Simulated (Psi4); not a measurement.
# C2F6O (SMILES FC(F)(F)OC(F)(F)F) at r2SCAN/def2-SVP

What is the vertical ionisation energy of C2F6O at r2SCAN/def2-SVP? 

The calculation is run with Psi4 1.11.

**1. The system as given**

The species is C2F6O (9 atoms), meant as a singlet with charge 0. SMILES: `FC(F)(F)OC(F)(F)F`. Geometry: relaxed at PBE0-D4/def2-TZVP.

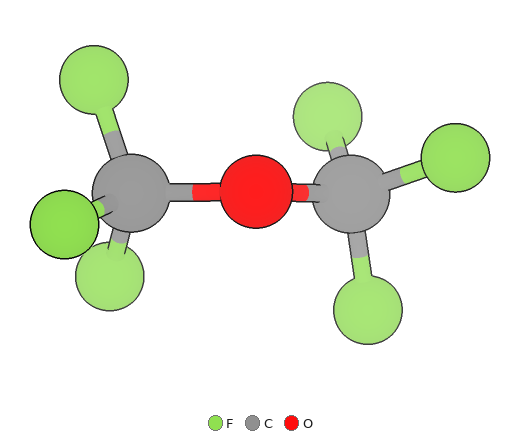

Viewed from a chosen angle; fluorine green, carbon grey, oxygen red.

**2. The energy at r2SCAN/def2-SVP**

File c2f6o.xyz:

```xyz
9
C2F6O
F      2.076690    -0.384510    -0.999750
C      0.777760    -0.429490    -0.791080
F      0.159870     0.303300    -1.706270
F      0.367380    -1.682330    -0.915040
O      0.570650     0.041580     0.479900
C     -0.682950     0.436400     0.870810
F     -0.666110     0.487120     2.186080
F     -0.980110     1.637760     0.399820
F     -1.623170    -0.409820     0.475530
```

File run.py:

```python
import psi4

psi4.set_memory(2200000000)
psi4.set_num_threads(1)
psi4.set_output_file('run.log', False)

with open('c2f6o.xyz') as f:
    atoms = ''.join(f.readlines()[2:])
mol = psi4.geometry('0 1\n' + atoms + 'symmetry c1')

psi4.set_options({
    'puream': True,
    'e_convergence': 1e-09,
    'd_convergence': 1e-08,
    'scf_type': 'pk',
    'dft_radial_points': 99,
    'dft_spherical_points': 590,
})

E = psi4.energy('r2scan/def2-SVP')
print(f'r2scan/def2-SVP energy: {E:.10f} Eh')
for k, v in sorted(psi4.core.scalar_variables().items()):
    print(f'{k:45s} {v:18.10f}')
```

The run is started by

```sh
$ python run.py
```

run.log:

```text
[...]
  Running in c1 symmetry.
[...]
  Nuclear repulsion =  565.577163654716855
[...]
  Multiplicity = 1
[...]
  Nalpha       = 37
  Nbeta        = 37
[...]
    Number of basis functions: 126
[...]
   @RKS iter   1:  -749.45680740690068    1.76412e-01   5.84208e-03 ADIIS/DIIS
[...]
   @RKS iter  11:  -749.62434296174945   -1.13687e-12   6.10774e-09 DIIS
[...]
    Orbital Energies [Eh]
    ---------------------
    Doubly Occupied:
       1A    -24.563437     2A    -24.563358     3A    -24.559055
       4A    -24.559023     5A    -24.557655     6A    -24.557560
       7A    -19.065344     8A    -10.379074     9A    -10.379052
      10A     -1.321200    11A     -1.304342    12A     -1.213314
      13A     -1.211120    14A     -1.208270    15A     -1.205491
      16A     -1.096952    17A     -0.755574    18A     -0.665882
      19A     -0.636024    20A     -0.612661    21A     -0.608864
      22A     -0.591361    23A     -0.585691    24A     -0.506288
      25A     -0.469210    26A     -0.465641    27A     -0.459719
      28A     -0.456447    29A     -0.439645    30A     -0.439408
      31A     -0.425318    32A     -0.413809    33A     -0.412830
      34A     -0.398252    35A     -0.397589    36A     -0.391504
[...]
  @RKS Final Energy:  -749.62434296174945
   => Energetics <=
    Nuclear Repulsion Energy =            565.5771636547168555
    One-Electron Energy =               -2165.0339115558695084
    Two-Electron Energy =                 931.7864077923884452
    DFT Exchange-Correlation Energy =     -81.9540028529853828
    Empirical Dispersion Energy =           0.0000000000000000
    VV10 Nonlocal Energy =                  0.0000000000000000
    Total Energy =                       -749.6243429617494485
[...]
 Multipole Moments:
 ------------------------------------------------------------------------------------
     Multipole            Electronic (a.u.)      Nuclear  (a.u.)        Total (a.u.)
 ------------------------------------------------------------------------------------
 L = 1.  Multiply by 2.5417464519 to convert [e a0] to [Debye]
 Dipole X            :         -0.5686548            0.5431886           -0.0254662
 Dipole Y            :         -0.0414405            0.0395780           -0.0018626
 Dipole Z            :         -0.4782209            0.4568062           -0.0214147
 Magnitude           :                                                    0.0333254
[...]
```

The script printed:

```text
r2scan/def2-SVP energy: -749.6243429617 Eh
CURRENT ENERGY                                   -749.6243429617
CURRENT REFERENCE ENERGY                         -749.6243429617
DD SOLVATION ENERGY                                 0.0000000000
DFT FUNCTIONAL TOTAL ENERGY                      -749.6243429617
DFT TOTAL ENERGY                                 -749.6243429617
DFT VV10 ENERGY                                     0.0000000000
DFT XC ENERGY                                     -81.9540028530
GRID ELECTRONS ALPHA                               36.9999996808
GRID ELECTRONS BETA                                36.9999996808
GRID ELECTRONS TOTAL                               73.9999993616
NUCLEAR REPULSION ENERGY                          565.5771636547
ONE-ELECTRON ENERGY                             -2165.0339115559
PCM POLARIZATION ENERGY                             0.0000000000
PE ENERGY                                           0.0000000000
SCF ITERATION ENERGY                             -749.6243429617
SCF ITERATIONS                                     11.0000000000
SCF TOTAL ENERGY                                 -749.6243429617
TWO-ELECTRON ENERGY                               931.7864077924
XC GRID RADIAL POINTS                              99.0000000000
XC GRID SPHERICAL POINTS                          590.0000000000
XC GRID TOTAL POINTS                           495012.0000000000
```

It took 66 s on 1 thread of Intel Xeon Platinum 8375C at 2.90GHz (Ice Lake), shared host; peak memory 0.88 GiB.

**3. The doublet cation: energy and gradient at U-r2SCAN/def2-SVP**

File job.dat:

```
memory 2200 MB

molecule geom {
  1 2
  F      2.076690    -0.384510    -0.999750
  C      0.777760    -0.429490    -0.791080
  F      0.159870     0.303300    -1.706270
  F      0.367380    -1.682330    -0.915040
  O      0.570650     0.041580     0.479900
  C     -0.682950     0.436400     0.870810
  F     -0.666110     0.487120     2.186080
  F     -0.980110     1.637760     0.399820
  F     -1.623170    -0.409820     0.475530
  symmetry c1
}

set basis def2-SVP
set reference uks
set puream true
set e_convergence 1e-09
set d_convergence 1e-08
set scf_type pk
set dft_radial_points 99
set dft_spherical_points 590
set maxiter 100

e, wfn = gradient('r2scan', return_wfn=True)
```

The run is started by

```sh
$ psi4 -i job.dat -o job.out -n 1
```

job.out:

```text
[...]
  Running in c1 symmetry.
[...]
  Nuclear repulsion =  565.577163654716855
[...]
  Multiplicity = 2
[...]
  Nalpha       = 37
  Nbeta        = 36
[...]
    Number of basis functions: 126
[...]
   @UKS iter   1:  -749.01462766924396    6.18592e-01   4.70685e-03 DIIS/ADIIS
[...]
   @UKS iter  18:  -749.12857594953380   -2.27374e-12   9.68856e-09 DIIS
[...]
   @S^2 Observed:                7.532486280E-01
[...]
  @UKS Final Energy:  -749.12857594953380
   => Energetics <=
    Nuclear Repulsion Energy =            565.5771636547168555
    One-Electron Energy =               -2145.6222294759345459
    Two-Electron Energy =                 912.3406021126448877
    DFT Exchange-Correlation Energy =     -81.4241122409611648
    Empirical Dispersion Energy =           0.0000000000000000
    VV10 Nonlocal Energy =                  0.0000000000000000
    Total Energy =                       -749.1285759495337970
[...]
 Multipole Moments:
 ------------------------------------------------------------------------------------
     Multipole            Electronic (a.u.)      Nuclear  (a.u.)        Total (a.u.)
 ------------------------------------------------------------------------------------
 L = 1.  Multiply by 2.5417464519 to convert [e a0] to [Debye]
 Dipole X            :         -0.3568307            0.5431886            0.1863579
 Dipole Y            :         -0.0259667            0.0395780            0.0136113
 Dipole Z            :         -0.3000708            0.4568062            0.1567354
 Magnitude           :                                                    0.2438863
[...]
  -Total Gradient:
     Atom            X                  Y                   Z
    ------   -----------------  -----------------  -----------------
       1        0.008362978929    -0.003927845256    -0.009901284490
       2       -0.030448464444     0.023344940730     0.079596232715
       3        0.001405016280    -0.000761148690    -0.017853656444
       4        0.002262724971    -0.005556184837    -0.016691277066
       5       -0.014040463016    -0.001028244961    -0.011815175766
       6        0.075055243745    -0.020088425484    -0.042080058663
       7       -0.008658296487     0.003904653930     0.009657773090
       8       -0.016489078682     0.004523530596     0.004727708234
       9       -0.017365886760    -0.000405315719     0.004430125025
[...]
```

It took 2.8 min on 1 thread of Intel Xeon Platinum 8375C at 2.90GHz (Ice Lake), shared host; peak memory 0.88 GiB.

**4. What came out**

At r2SCAN/def2-SVP:

| quantity | value |
| --- | --- |
| singlet C2F6O: total energy | -749.62434 Eh |
| singlet C2F6O: dipole moment | 0.08 D |
| singlet C2F6O: HOMO energy | -9.78 eV |
| singlet C2F6O: LUMO energy | 2.97 eV |
| singlet C2F6O: HOMO–LUMO gap | 12.74 eV |
| doublet cation: total energy | -749.12858 Eh |
| doublet cation: HOMO energy (highest over α and β) | -17.40 eV |
| doublet cation: LUMO energy (lowest over α and β) | -17.01 eV |
| doublet cation: ⟨S²⟩ | 0.753 |
| doublet cation: largest force on an atom | 4.544 eV/Å |
| vertical ionisation energy (to the doublet cation) | 13.491 eV |

**Reading.** Removing an electron at fixed nuclei costs 13.49 eV (311 kcal/mol). The negative HOMO energy of the first species, 9.78 eV, lies 3.71 eV below that difference.
